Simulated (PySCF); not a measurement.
## Atomic calculation, with input and output: C⁺

System: C⁺, configuration 1s2 2s2 2p1, multiplicity 2.
Method: unrestricted HF, cc-pVTZ-DK, spin-free X2C-1e, Gaussian nucleus (PySCF).

## Summary

- outcome: converged
- total energy: −37.309855 hartree
- ⟨S²⟩: 0.757
- ⟨L²⟩: 2.02
- SCF iterations: 24
- hardware: 1 thread of Intel Xeon, 54 GiB of memory available, shared host

## Notes

Caveats: level shift left on, which raises the virtual orbital energies.

## Input file
```python
from pyscf import gto, scf, dft, mp, cc
import basis_set_exchange as bse
mol = gto.M(atom="C 0 0 0", charge=1, spin=1, symmetry="D2h",
            basis=gto.basis.parse(bse.get_basis("cc-pVTZ-DK", elements=["C"], fmt="nwchem", header=False)),
            nucmod="G")
mf = scf.UHF(mol).sfx2c1e()
mf.irrep_nelec = {'Ag': (2, 2), 'B2u': (1, 0)}
mf.kernel()
```

The script is an equivalent of what the driver set up; the driver computed the properties (radii, ⟨L²⟩, response) afterwards. It also set what the script leaves out: max_cycle = 50, level_shift = 2.0, guess = minao. It held the occupations shell by shell, which the script's counts by irreducible representation don't always enforce.

The run was one of a batch that the task file lists, launched with:
```bash
OMP_NUM_THREADS=1 python <driver script> TASK.json OUT
```

## The program's output (extracts)
```
damping factor = 0
level_shift factor = 2.0
DIIS = <class 'pyscf.scf.diis.CDIIS'>
diis_start_cycle = 1
diis_space = 10
diis_damp = 0
SCF conv_tol = 1e-09
SCF conv_tol_grad = None
number electrons alpha = 3  beta = 2
irrep_nelec {'Ag': (2, 2), 'B1g': (0, 0), 'B2g': (0, 0), 'B3g': (0, 0), 'Au': (0, 0), 'B1u': (0, 0), 'B2u': (1, 0), 'B3u': (0, 0)}
alpha HOMO (B2u) = 1.30769869651466  LUMO (B3u) = 1.30769869651577

WARN: HOMO 1.30769869651466 >= LUMO 1.30769869651466

cycle= 1 E= -37.2590213157038  delta_E= 0.0405  |g|= 0.241  |ddm|= 0.971
alpha HOMO (B2u) = -0.90931453372423  LUMO (B3u) = 1.55954975830223
  HOMO = -0.909314533724  LUMO = 1.5595497583  gap/eV = 67.18122
cycle= 2 E= -37.2854887281912  delta_E= -0.0265  |g|= 0.152  |ddm|= 0.277
alpha HOMO (B2u) = -0.900880776613444  LUMO (B3u) = 1.61746561825123
  HOMO = -0.900880776613  LUMO = 1.61746561825  gap/eV = 68.52770
cycle= 3 E= -37.2982746171958  delta_E= -0.0128  |g|= 0.0992  |ddm|= 0.231
alpha HOMO (B2u) = -0.906334419093999  LUMO (B3u) = 1.63326845515572
  HOMO = -0.906334419094  LUMO = 1.63326845516  gap/eV = 69.10611
cycle= 4 E= -37.3045186692348  delta_E= -0.00624  |g|= 0.0655  |ddm|= 0.176
alpha HOMO (B2u) = -0.91120241776404  LUMO (B3u) = 1.63670860592306
  HOMO = -0.911202417764  LUMO = 1.63670860592  gap/eV = 69.33219
cycle= 5 E= -37.3074744356117  delta_E= -0.00296  |g|= 0.0434  |ddm|= 0.12
alpha HOMO (B2u) = -0.912091058742844  LUMO (B3u) = 1.6379842257442
  HOMO = -0.912091058743  LUMO = 1.63798422574  gap/eV = 69.39108
cycle= 6 E= -37.3088142317883  delta_E= -0.00134  |g|= 0.0286  |ddm|= 0.0762
alpha HOMO (B2u) = -0.912760456355149  LUMO (B3u) = 1.63808698918169
  HOMO = -0.912760456355  LUMO = 1.63808698918  gap/eV = 69.41209
cycle= 7 E= -37.3093993497004  delta_E= -0.000585  |g|= 0.0189  |ddm|= 0.0482
alpha HOMO (B2u) = -0.913027601454423  LUMO (B3u) = 1.6379919267818
  HOMO = -0.913027601454  LUMO = 1.63799192678  gap/eV = 69.41678
cycle= 8 E= -37.3096556428838  delta_E= -0.000256  |g|= 0.0125  |ddm|= 0.0302
alpha HOMO (B2u) = -0.91327556247225  LUMO (B3u) = 1.63801801396374
  HOMO = -0.913275562472  LUMO = 1.63801801396  gap/eV = 69.42423
cycle= 9 E= -37.3097677862801  delta_E= -0.000112  |g|= 0.00822  |ddm|= 0.0194
alpha HOMO (B2u) = -0.913234317501565  LUMO (B3u) = 1.63799356323459
  HOMO = -0.913234317502  LUMO = 1.63799356323  gap/eV = 69.42245
cycle= 10 E= -37.309816910069  delta_E= -4.91e-05  |g|= 0.00543  |ddm|= 0.0126
alpha HOMO (B2u) = -0.913354779535931  LUMO (B3u) = 1.63801359117307
  HOMO = -0.913354779536  LUMO = 1.63801359117  gap/eV = 69.42627
cycle= 11 E= -37.3098384704599  delta_E= -2.16e-05  |g|= 0.00359  |ddm|= 0.0083
alpha HOMO (B2u) = -0.913391345321199  LUMO (B3u) = 1.63798946083563
  HOMO = -0.913391345321  LUMO = 1.63798946084  gap/eV = 69.42661
cycle= 12 E= -37.3098479726243  delta_E= -9.5e-06  |g|= 0.00238  |ddm|= 0.0055
alpha HOMO (B2u) = -0.913412398742095  LUMO (B3u) = 1.63799392006194
  HOMO = -0.913412398742  LUMO = 1.63799392006  gap/eV = 69.42730
cycle= 13 E= -37.3098521380542  delta_E= -4.17e-06  |g|= 0.00157  |ddm|= 0.00361
alpha HOMO (B2u) = -0.913419681737676  LUMO (B3u) = 1.63799237845494
  HOMO = -0.913419681738  LUMO = 1.63799237845  gap/eV = 69.42746
cycle= 14 E= -37.3098539659466  delta_E= -1.83e-06  |g|= 0.00104  |ddm|= 0.00237
alpha HOMO (B2u) = -0.913427759947298  LUMO (B3u) = 1.63799326994531
  HOMO = -0.913427759947  LUMO = 1.63799326995  gap/eV = 69.42770
cycle= 15 E= -37.3098547681192  delta_E= -8.02e-07  |g|= 0.000689  |ddm|= 0.00157
alpha HOMO (B2u) = -0.913428147937377  LUMO (B3u) = 1.6379930915912
  HOMO = -0.913428147937  LUMO = 1.63799309159  gap/eV = 69.42771
cycle= 16 E= -37.309855120084  delta_E= -3.52e-07  |g|= 0.000456  |ddm|= 0.00103
alpha HOMO (B2u) = -0.913429326699128  LUMO (B3u) = 1.63799336214543
  HOMO = -0.913429326699  LUMO = 1.63799336215  gap/eV = 69.42775
cycle= 17 E= -37.3098552744892  delta_E= -1.54e-07  |g|= 0.000302  |ddm|= 0.000683
alpha HOMO (B2u) = -0.913429656267168  LUMO (B3u) = 1.6379933872367
  HOMO = -0.913429656267  LUMO = 1.63799338724  gap/eV = 69.42776
cycle= 18 E= -37.3098553422638  delta_E= -6.78e-08  |g|= 0.0002  |ddm|= 0.000452
alpha HOMO (B2u) = -0.913429821788159  LUMO (B3u) = 1.63799341313743
  HOMO = -0.913429821788  LUMO = 1.63799341314  gap/eV = 69.42776
cycle= 19 E= -37.3098553720168  delta_E= -2.98e-08  |g|= 0.000132  |ddm|= 0.000299
alpha HOMO (B2u) = -0.913430004045642  LUMO (B3u) = 1.63799354396944
  HOMO = -0.913430004046  LUMO = 1.63799354397  gap/eV = 69.42777
cycle= 20 E= -37.3098553850774  delta_E= -1.31e-08  |g|= 8.78e-05  |ddm|= 0.000198
alpha HOMO (B2u) = -0.91343001398488  LUMO (B3u) = 1.63799354277875
  HOMO = -0.913430013985  LUMO = 1.63799354278  gap/eV = 69.42777
cycle= 21 E= -37.3098553908134  delta_E= -5.74e-09  |g|= 5.81e-05  |ddm|= 0.000131
alpha HOMO (B2u) = -0.913430022460044  LUMO (B3u) = 1.6379935453449
  HOMO = -0.91343002246  LUMO = 1.63799354534  gap/eV = 69.42777
cycle= 22 E= -37.3098553933328  delta_E= -2.52e-09  |g|= 3.85e-05  |ddm|= 8.68e-05
alpha HOMO (B2u) = -0.913430030194792  LUMO (B3u) = 1.63799354356971
  HOMO = -0.913430030195  LUMO = 1.63799354357  gap/eV = 69.42777
cycle= 23 E= -37.3098553944396  delta_E= -1.11e-09  |g|= 2.55e-05  |ddm|= 5.75e-05
alpha HOMO (B2u) = -0.913430032263955  LUMO (B3u) = 1.63799354405438
  HOMO = -0.913430032264  LUMO = 1.63799354405  gap/eV = 69.42777
cycle= 24 E= -37.3098553949258  delta_E= -4.86e-10  |g|= 1.69e-05  |ddm|= 3.81e-05
converged SCF energy = -37.3098553949258  <S^2> = 0.75658002  2S+1 = 2.0065692
```

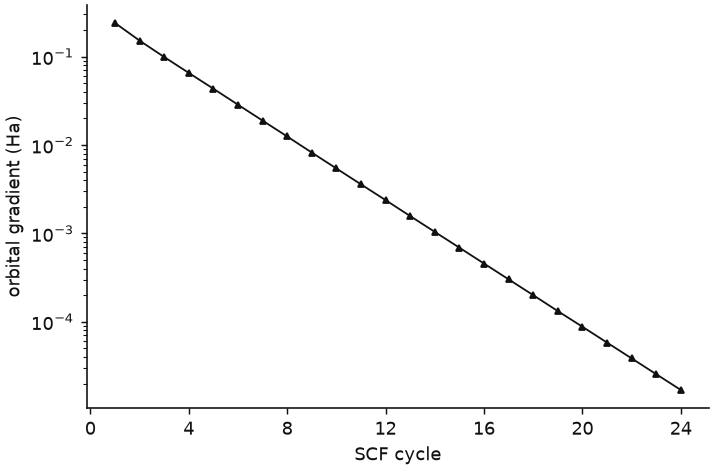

Figure 1. Convergence: orbital gradient against the SCF cycle. The residual falls at every step. It goes from 0.24 to 1.7×10⁻⁵ in 24 steps.

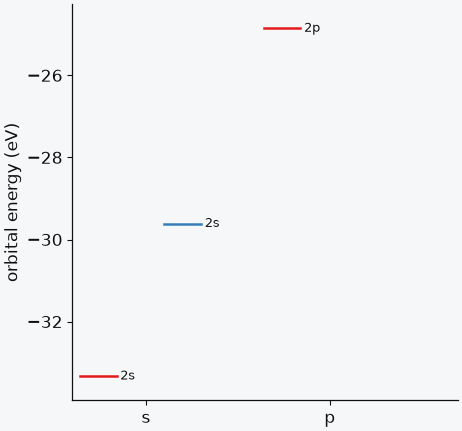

Figure 2. Orbital energies of the mean field, from the top down to −33.3 eV, by angular momentum, α spin at the left of each column and β at the right; ×n counts the orbitals under one label. The highest filled orbital is 2p α at −24.9 eV, the lowest empty one p α at 44.6 eV.

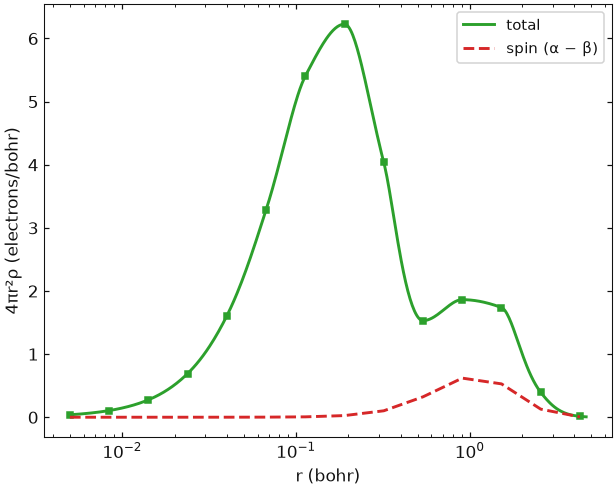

Figure 3. Spherically averaged radial density 4πr²ρ of the mean field and its spin part; markers are the stored points, which are sparse, and the line is a monotone interpolation between them. The largest stored value is 6.23 electrons/bohr at r = 0.19 bohr. Root-mean-square radii of the shells: 1s 0.311, 2s 1.62, 2p 1.64 bohr.

The PySCF run behind this took 0.1 s (wall time) on one thread of Intel Xeon 6975P-C. The machine was shared, so the time is rough. Work shared with other runs, such as the integrals, isn't counted.
